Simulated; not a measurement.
**Molecular dynamics, with input and output: CH10ClNOSi (part 2 of 3)**

The same run, continued: CH10ClNOSi; UKS PBE0/STO-3G. It belongs to a series of runs on one base structure; here: dynamics from the start.

Geometry of the input (Å):
```
Si -0.6538  -1.2830  0.5689
Cl 1.3706  -0.4917  1.7825
H  -0.5161  -2.6225  0.0021
H  -1.0861  -1.5611  1.9608
C  -1.8970  0.0295  -0.0031
H  0.9313  0.4602  -0.9242
O  0.4616  -0.7166  -1.0770
H  1.6563  0.8805  0.7257
N  1.5440  1.5416  -0.4249
H  -2.0515  -0.0259  -1.0740
H  -2.8526  -0.1226  0.4861
H  -1.5614  1.0352  0.2296
H  1.2332  -1.2682  -1.2012
H  2.4523  1.7911  -0.7796
H  0.9689  2.3537  -0.2719
```

### The program's output, continued
```
md step    89: t =    44.50 fs  T =   843.7 K  F+E_penalty+E_count = -24836.58103787 eV  E_kin = 1.417707 eV  conserved = -24835.16333106 eV  (27 SCF iters)
md step    90: t =    45.00 fs  T =   897.8 K  F+E_penalty+E_count = -24836.67170544 eV  E_kin = 1.508673 eV  conserved = -24835.16303207 eV  (27 SCF iters)
md step    91: t =    45.50 fs  T =   959.3 K  F+E_penalty+E_count = -24836.77666283 eV  E_kin = 1.612066 eV  conserved = -24835.16459708 eV  (27 SCF iters)
md step    92: t =    46.00 fs  T =  1014.0 K  F+E_penalty+E_count = -24836.87206435 eV  E_kin = 1.703946 eV  conserved = -24835.16811882 eV  (27 SCF iters)
md step    93: t =    46.50 fs  T =  1033.1 K  F+E_penalty+E_count = -24836.90822909 eV  E_kin = 1.736002 eV  conserved = -24835.17222744 eV  (27 SCF iters)
md step    94: t =    47.00 fs  T =   986.8 K  F+E_penalty+E_count = -24836.83218675 eV  E_kin = 1.658149 eV  conserved = -24835.17403743 eV  (24 SCF iters)
md step    95: t =    47.50 fs  T =   870.6 K  F+E_penalty+E_count = -24836.63265782 eV  E_kin = 1.462990 eV  conserved = -24835.16966774 eV  (27 SCF iters)
md step    96: t =    48.00 fs  T =   733.7 K  F+E_penalty+E_count = -24836.39203813 eV  E_kin = 1.232864 eV  conserved = -24835.15917433 eV  (27 SCF iters)
md step    97: t =    48.50 fs  T =   666.0 K  F+E_penalty+E_count = -24836.27172079 eV  E_kin = 1.119119 eV  conserved = -24835.15260188 eV  (26 SCF iters)
md step    98: t =    49.00 fs  T =   718.3 K  F+E_penalty+E_count = -24836.36625966 eV  E_kin = 1.207064 eV  conserved = -24835.15919605 eV  (26 SCF iters)
md step    99: t =    49.50 fs  T =   839.9 K  F+E_penalty+E_count = -24836.58251406 eV  E_kin = 1.411392 eV  conserved = -24835.17112160 eV  (26 SCF iters)
md step   100: t =    50.00 fs  T =   932.9 K  F+E_penalty+E_count = -24836.74359188 eV  E_kin = 1.567636 eV  conserved = -24835.17595623 eV  (25 SCF iters)
md step   101: t =    50.50 fs  T =   947.0 K  F+E_penalty+E_count = -24836.76380828 eV  E_kin = 1.591398 eV  conserved = -24835.17241037 eV  (26 SCF iters)
md step   102: t =    51.00 fs  T =   899.9 K  F+E_penalty+E_count = -24836.67895671 eV  E_kin = 1.512218 eV  conserved = -24835.16673859 eV  (26 SCF iters)
md step   103: t =    51.50 fs  T =   832.1 K  F+E_penalty+E_count = -24836.56227964 eV  E_kin = 1.398218 eV  conserved = -24835.16406126 eV  (27 SCF iters)
md step   104: t =    52.00 fs  T =   765.0 K  F+E_penalty+E_count = -24836.44973521 eV  E_kin = 1.285567 eV  conserved = -24835.16416850 eV  (28 SCF iters)
md step   105: t =    52.50 fs  T =   698.8 K  F+E_penalty+E_count = -24836.33845622 eV  E_kin = 1.174285 eV  conserved = -24835.16417075 eV  (27 SCF iters)
md step   106: t =    53.00 fs  T =   632.4 K  F+E_penalty+E_count = -24836.22546867 eV  E_kin = 1.062623 eV  conserved = -24835.16284519 eV  (27 SCF iters)
md step   107: t =    53.50 fs  T =   574.8 K  F+E_penalty+E_count = -24836.12684234 eV  E_kin = 0.965841 eV  conserved = -24835.16100152 eV  (27 SCF iters)
md step   108: t =    54.00 fs  T =   540.5 K  F+E_penalty+E_count = -24836.06790481 eV  E_kin = 0.908243 eV  conserved = -24835.15966199 eV  (28 SCF iters)
md step   109: t =    54.50 fs  T =   541.0 K  F+E_penalty+E_count = -24836.06821189 eV  E_kin = 0.909030 eV  conserved = -24835.15918225 eV  (27 SCF iters)
md step   110: t =    55.00 fs  T =   580.6 K  F+E_penalty+E_count = -24836.13513418 eV  E_kin = 0.975611 eV  conserved = -24835.15952312 eV  (28 SCF iters)
md step   111: t =    55.50 fs  T =   656.3 K  F+E_penalty+E_count = -24836.26349890 eV  E_kin = 1.102761 eV  conserved = -24835.16073746 eV  (28 SCF iters)
md step   112: t =    56.00 fs  T =   756.7 K  F+E_penalty+E_count = -24836.43464118 eV  E_kin = 1.271495 eV  conserved = -24835.16314594 eV  (26 SCF iters)
md step   113: t =    56.50 fs  T =   860.0 K  F+E_penalty+E_count = -24836.61232044 eV  E_kin = 1.445187 eV  conserved = -24835.16713297 eV  (29 SCF iters)
md step   114: t =    57.00 fs  T =   932.2 K  F+E_penalty+E_count = -24836.73884493 eV  E_kin = 1.566376 eV  conserved = -24835.17246929 eV  (28 SCF iters)
md step   115: t =    57.50 fs  T =   931.2 K  F+E_penalty+E_count = -24836.74188041 eV  E_kin = 1.564786 eV  conserved = -24835.17709397 eV  (27 SCF iters)
md step   116: t =    58.00 fs  T =   828.7 K  F+E_penalty+E_count = -24836.56896859 eV  E_kin = 1.392610 eV  conserved = -24835.17635897 eV  (26 SCF iters)
md step   117: t =    58.50 fs  T =   647.8 K  F+E_penalty+E_count = -24836.25501272 eV  E_kin = 1.088606 eV  conserved = -24835.16640633 eV  (26 SCF iters)
md step   118: t =    59.00 fs  T =   483.7 K  F+E_penalty+E_count = -24835.96578622 eV  E_kin = 0.812770 eV  conserved = -24835.15301586 eV  (26 SCF iters)
md step   119: t =    59.50 fs  T =   447.3 K  F+E_penalty+E_count = -24835.90209148 eV  E_kin = 0.751711 eV  conserved = -24835.15038043 eV  (26 SCF iters)
md step   120: t =    60.00 fs  T =   561.0 K  F+E_penalty+E_count = -24836.10364032 eV  E_kin = 0.942744 eV  conserved = -24835.16089637 eV  (26 SCF iters)
md step   121: t =    60.50 fs  T =   739.5 K  F+E_penalty+E_count = -24836.41497797 eV  E_kin = 1.242594 eV  conserved = -24835.17238438 eV  (26 SCF iters)
md step   122: t =    61.00 fs  T =   878.3 K  F+E_penalty+E_count = -24836.65235702 eV  E_kin = 1.475962 eV  conserved = -24835.17639552 eV  (26 SCF iters)
md step   123: t =    61.50 fs  T =   929.2 K  F+E_penalty+E_count = -24836.73506476 eV  E_kin = 1.561378 eV  conserved = -24835.17368671 eV  (26 SCF iters)
md step   124: t =    62.00 fs  T =   903.1 K  F+E_penalty+E_count = -24836.68611876 eV  E_kin = 1.517508 eV  conserved = -24835.16861108 eV  (26 SCF iters)
md step   125: t =    62.50 fs  T =   837.4 K  F+E_penalty+E_count = -24836.57161189 eV  E_kin = 1.407099 eV  conserved = -24835.16451328 eV  (26 SCF iters)
md step   126: t =    63.00 fs  T =   765.9 K  F+E_penalty+E_count = -24836.44939819 eV  E_kin = 1.287017 eV  conserved = -24835.16238161 eV  (27 SCF iters)
md step   127: t =    63.50 fs  T =   707.9 K  F+E_penalty+E_count = -24836.35109443 eV  E_kin = 1.189469 eV  conserved = -24835.16162531 eV  (27 SCF iters)
md step   128: t =    64.00 fs  T =   670.6 K  F+E_penalty+E_count = -24836.28830372 eV  E_kin = 1.126933 eV  conserved = -24835.16137023 eV  (28 SCF iters)
md step   129: t =    64.50 fs  T =   656.5 K  F+E_penalty+E_count = -24836.26442149 eV  E_kin = 1.103168 eV  conserved = -24835.16125347 eV  (28 SCF iters)
md step   130: t =    65.00 fs  T =   665.7 K  F+E_penalty+E_count = -24836.28011164 eV  E_kin = 1.118663 eV  conserved = -24835.16144842 eV  (28 SCF iters)
md step   131: t =    65.50 fs  T =   695.6 K  F+E_penalty+E_count = -24836.33116341 eV  E_kin = 1.168812 eV  conserved = -24835.16235114 eV  (28 SCF iters)
md step   132: t =    66.00 fs  T =   737.3 K  F+E_penalty+E_count = -24836.40320762 eV  E_kin = 1.239008 eV  conserved = -24835.16419976 eV  (24 SCF iters)
md step   133: t =    66.50 fs  T =   775.1 K  F+E_penalty+E_count = -24836.46915337 eV  E_kin = 1.302423 eV  conserved = -24835.16672998 eV  (27 SCF iters)
md step   134: t =    67.00 fs  T =   788.9 K  F+E_penalty+E_count = -24836.49456896 eV  E_kin = 1.325624 eV  conserved = -24835.16894460 eV  (26 SCF iters)
md step   135: t =    67.50 fs  T =   764.1 K  F+E_penalty+E_count = -24836.45342876 eV  E_kin = 1.283959 eV  conserved = -24835.16946930 eV  (26 SCF iters)
md step   136: t =    68.00 fs  T =   702.8 K  F+E_penalty+E_count = -24836.34840734 eV  E_kin = 1.180923 eV  conserved = -24835.16748450 eV  (26 SCF iters)
md step   137: t =    68.50 fs  T =   629.5 K  F+E_penalty+E_count = -24836.22136213 eV  E_kin = 1.057816 eV  conserved = -24835.16354637 eV  (26 SCF iters)
md step   138: t =    69.00 fs  T =   584.3 K  F+E_penalty+E_count = -24836.14174075 eV  E_kin = 0.981871 eV  conserved = -24835.15986932 eV  (26 SCF iters)
md step   139: t =    69.50 fs  T =   600.2 K  F+E_penalty+E_count = -24836.16871542 eV  E_kin = 1.008545 eV  conserved = -24835.16017059 eV  (26 SCF iters)
md step   140: t =    70.00 fs  T =   673.5 K  F+E_penalty+E_count = -24836.29717297 eV  E_kin = 1.131763 eV  conserved = -24835.16541013 eV  (26 SCF iters)
md step   141: t =    70.50 fs  T =   761.1 K  F+E_penalty+E_count = -24836.44907880 eV  E_kin = 1.278862 eV  conserved = -24835.17021655 eV  (26 SCF iters)
md step   142: t =    71.00 fs  T =   820.1 K  F+E_penalty+E_count = -24836.54841443 eV  E_kin = 1.378158 eV  conserved = -24835.17025679 eV  (26 SCF iters)
md step   143: t =    71.50 fs  T =   842.4 K  F+E_penalty+E_count = -24836.58327646 eV  E_kin = 1.415582 eV  conserved = -24835.16769406 eV  (26 SCF iters)
md step   144: t =    72.00 fs  T =   842.4 K  F+E_penalty+E_count = -24836.58160953 eV  E_kin = 1.415553 eV  conserved = -24835.16605622 eV  (27 SCF iters)
md step   145: t =    72.50 fs  T =   831.6 K  F+E_penalty+E_count = -24836.56308589 eV  E_kin = 1.397451 eV  conserved = -24835.16563507 eV  (26 SCF iters)
md step   146: t =    73.00 fs  T =   813.5 K  F+E_penalty+E_count = -24836.53187979 eV  E_kin = 1.366908 eV  conserved = -24835.16497213 eV  (26 SCF iters)
md step   147: t =    73.50 fs  T =   792.5 K  F+E_penalty+E_count = -24836.49530749 eV  E_kin = 1.331719 eV  conserved = -24835.16358844 eV  (28 SCF iters)
md step   148: t =    74.00 fs  T =   778.8 K  F+E_penalty+E_count = -24836.47103310 eV  E_kin = 1.308728 eV  conserved = -24835.16230548 eV  (27 SCF iters)
md step   149: t =    74.50 fs  T =   782.0 K  F+E_penalty+E_count = -24836.47608459 eV  E_kin = 1.313985 eV  conserved = -24835.16209941 eV  (27 SCF iters)
these checks for a lower state are left out or cut short: starts, cluster_reference, orbital_swaps, neighbouring_geometries, increment
603 factors; integrals over basis functions are off by at most 2.3e-5 eV
mean field -24836.51308664 eV, -912.7250211408 hartree, gradient 6.7e-6 eV, S^2 0.000000; 0 other end points of the search recorded, 0 dependent functions left out
the calculation of the forces begins
reference -24836.51310731 eV, -912.7250219003 hartree; 31, 31 occupied and 12, 12 virtual orbitals, 603 factors
603 factors; integrals over basis functions are off by at most 2.3e-5 eV
mean field evaluation 1184: about -24836.5131 eV, gradient 1.4e-3 eV
mean field -24836.51308664 eV, -912.7250211408 hartree, gradient 6.7e-6 eV, S^2 0.000000; 1 other end points of the search recorded, 0 dependent functions left out
the calculation of the forces begins
reference -24836.51310731 eV, -912.7250219003 hartree; 31, 31 occupied and 12, 12 virtual orbitals, 603 factors
md step   150: t =    75.00 fs  T =   803.4 K  F+E_penalty+E_count = -24836.51308664 eV  E_kin = 1.349968 eV  conserved = -24835.16311842 eV  (26 SCF iters)
```

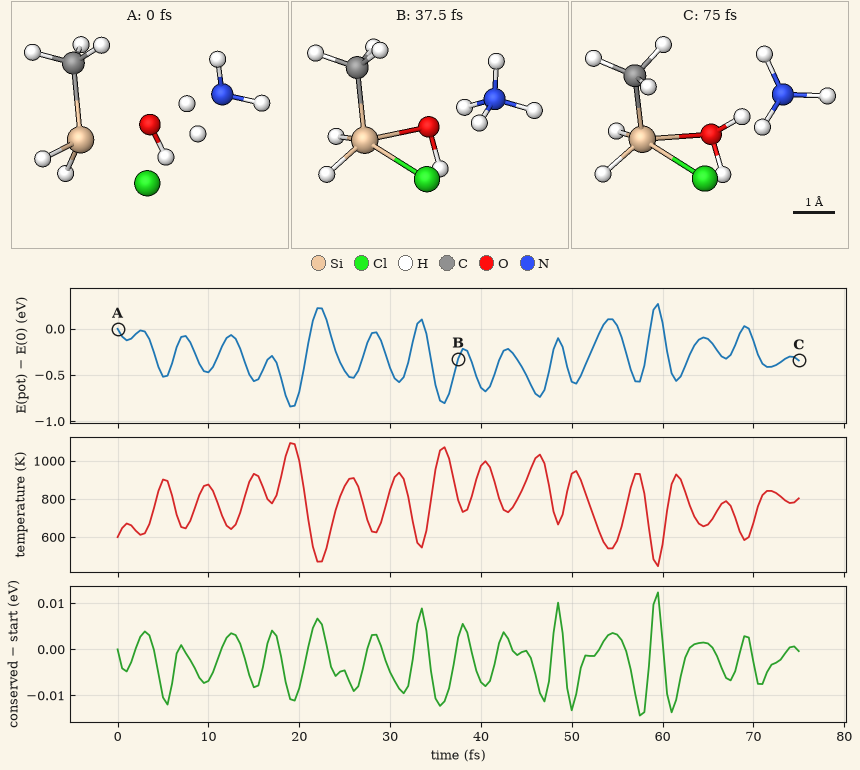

*Frames of the molecular dynamics (ball-and-stick, seen at a tilt) above the curves, on which the letters mark them.*

The trajectory kept here has 151 frames over 75 fs. The temperature starts at 600 K, ranges from 447 to 1094 K and averages 777 K over the second half. The potential energy ends 0.342 eV below its first value. The conserved quantity stays within 0.027 eV. After an unweighted best fit of the last frame on the first, the root-mean-square displacement is 0.63 Å.

```
Total energy: -24836.51310731 eV, -912.7250219003 hartree
Atom 0 at    -0.613306    -1.346656     0.371203 Å, force    -0.828600     0.661749    -1.107805 eV/Å
Atom 1 at     1.141983    -0.402327     1.675650 Å, force     0.323996     0.124822     0.596392 eV/Å
Atom 2 at    -1.197353    -2.244761    -0.660250 Å, force     0.477055     0.557821     0.331495 eV/Å
Atom 3 at    -0.932163    -2.101717     1.526376 Å, force     0.404260    -0.793247     0.753195 eV/Å
Atom 4 at    -1.705499     0.165665     0.571169 Å, force     0.528888     0.200110    -1.209479 eV/Å
Atom 5 at     1.079655     0.127891    -0.792275 Å, force     0.951959     2.338013    -0.308498 eV/Å
Atom 6 at     0.732699    -0.874968    -0.892184 Å, force    -0.128904    -2.522644     0.485416 eV/Å
Atom 7 at     1.570259     1.123607     0.625299 Å, force     0.210074     1.442744    -3.639821 eV/Å
Atom 8 at     1.546720     1.501863    -0.548737 Å, force    -1.588772    -1.782434     2.672566 eV/Å
Atom 9 at    -1.558214     0.835134    -0.297019 Å, force    -0.314565    -0.113305     0.375039 eV/Å
Atom 10 at    -2.780474    -0.068844     0.645426 Å, force     0.477068     0.071897     0.190166 eV/Å
Atom 11 at    -1.317034     0.685139     1.449228 Å, force    -0.560835     0.163101     0.174386 eV/Å
Atom 12 at     1.536740    -1.388296    -0.502060 Å, force    -0.548686     0.595552    -0.625215 eV/Å
Atom 13 at     2.467939     1.961733    -0.948553 Å, force    -2.498756    -0.512115     1.112581 eV/Å
Atom 14 at     0.594290     2.064304    -0.682154 Å, force     3.095817    -0.432063     0.199583 eV/Å
Dipole moment:     0.246953     0.377354    -0.677629 e Å
```

### Trajectory as extended XYZ (Å, eV, eV/Å), 14 of the 151 frames kept, from step=0 to step=150
```
15
Properties=species:S:1:pos:R:3:forces:R:3 step=0 time_fs=0.0 energy=-24836.17097 temperature=600.0
Si   -0.6538   -1.2830    0.5689    2.1181   0.9093  -0.6925
Cl    1.3706   -0.4917    1.7825   -0.6117   0.2973  -1.0641
H    -0.5161   -2.6225    0.0021   -0.5241   0.1572   0.0343
H    -1.0861   -1.5611    1.9608    0.2113   0.1305  -0.7043
C    -1.8970    0.0295   -0.0031    0.2428  -0.9276   0.0393
H     0.9313    0.4602   -0.9242   -0.0441  -1.2675   0.0362
O     0.4616   -0.7166   -1.0770   -3.2847   4.3654   2.4102
H     1.6563    0.8805    0.7257   -0.3258   1.7421  -3.2558
N     1.5440    1.5416   -0.4249   -1.3068  -6.0727   3.8910
H    -2.0515   -0.0259   -1.0740   -0.0681   0.0329  -0.4387
H    -2.8526   -0.1226    0.4861   -0.3788  -0.0113   0.2119
H    -1.5614    1.0352    0.2296    0.2217   0.2602   0.1811
H     1.2332   -1.2682   -1.2012    2.9461  -2.1174  -0.0675
H     2.4523    1.7911   -0.7796    1.7124   0.7234  -0.7130
H     0.9689    2.3537   -0.2719   -0.9083   1.7783   0.1320
15
Properties=species:S:1:pos:R:3:forces:R:3 step=12 time_fs=6.0 energy=-24836.54433 temperature=817.8
Si   -0.6143   -1.3000    0.5214    0.2088   2.3095   1.4429
Cl    1.3617   -0.4790    1.7924   -1.2693  -0.5058  -1.4882
H    -0.6265   -2.6777    0.0658    0.0890   0.2269  -0.4770
H    -1.1884   -1.4006    1.8605    0.5173  -0.6305   0.0616
C    -1.8897    0.0534    0.0263    0.6797  -0.8854  -0.4107
H     0.9235    0.2863   -0.9180   -0.3141  -0.1378  -0.1172
O     0.4470   -0.7082   -1.0439   -0.6513   0.0014   1.0355
H     1.5124    1.0869    0.4400    1.6384  -3.3729   6.4714
N     1.5106    1.4994   -0.4168   -1.2955   3.6170  -5.7902
H    -1.9998    0.0843   -1.0713   -0.5886   0.2371   0.4949
H    -2.8365   -0.0406    0.5922    0.3076  -0.3222  -0.7469
H    -1.4734    1.0035    0.3556    0.2267   0.3418  -0.0935
H     1.1681   -1.3914   -1.1973    0.5278   0.1821  -0.0011
H     2.4514    1.7350   -0.8160   -0.0735  -0.3717   0.7377
H     1.0602    2.4315   -0.1721   -0.0030  -0.6894  -1.1191
15
Properties=species:S:1:pos:R:3:forces:R:3 step=23 time_fs=11.5 energy=-24836.35994 temperature=712.7
Si   -0.5754   -1.2920    0.4890   -1.2192   1.0176   0.0910
Cl    1.3442   -0.4704    1.7899   -0.3392  -0.2007  -0.9098
H    -0.7053   -2.6844   -0.0098    0.3608   0.9024  -0.1511
H    -1.1417   -1.4153    1.7986    0.4322  -0.6044   0.7782
C    -1.8595    0.0608    0.0461    1.2162   0.5467  -0.2804
H     0.9322    0.2766   -0.8960   -0.2316   1.0343   0.3717
O     0.4199   -0.7084   -0.9938    2.7765  -3.5764  -0.4150
H     1.6913    0.9628    0.7091   -1.5749   1.3537  -3.2790
N     1.4585    1.4652   -0.4358    3.8099  -0.4898   3.2567
H    -2.0970    0.2457   -1.0047    0.2800  -0.1423  -0.1773
H    -2.8109   -0.0543    0.5548   -0.1310  -0.1944   0.4534
H    -1.3672    0.9888    0.4346   -0.7585  -0.5385  -0.2888
H     1.2069   -1.4586   -1.1839   -2.4664   2.8013   0.6329
H     2.5127    1.6367   -0.7267   -2.1678  -0.2915   0.0701
H     1.0985    2.4815   -0.3117    0.0130  -1.6181  -0.1523
```

Cost: the PBE0/STO-3G dynamics run behind this (15 atoms in its input) took 13 min of wall time on one thread of Arm Neoverse V1. The command was `dft run input.yaml --threads 1 --pin off --max-ram 2048MiB --backend cpu --events-out ev --progress --plain --runs-dir out`. The host was shared with other jobs. The program was a development build.
